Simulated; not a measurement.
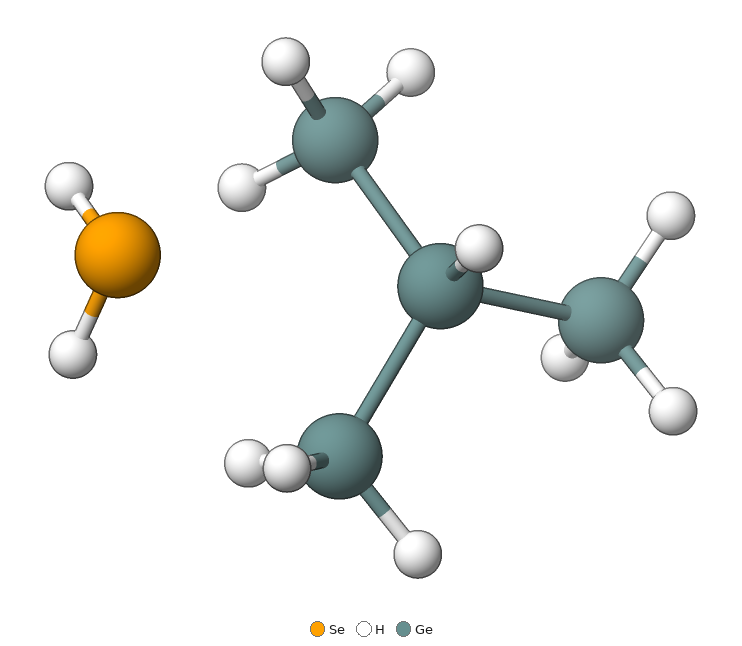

Computed geometry: PBE-D4/def2-SVP optimisation. No frequency run is at hand to confirm it as a minimum. Properties computed with RKS PBE-D4/def2-SVP.

**Estimate the dispersion correction.**

−47.6 kJ/mol.

**Give the dipole moment at this level.**

1.14 D.

The run behind this (17 atoms in its input) took 8.5 s of wall time on one NVIDIA H100 GPU, with 11 threads (processor not recorded). The program was a development build.
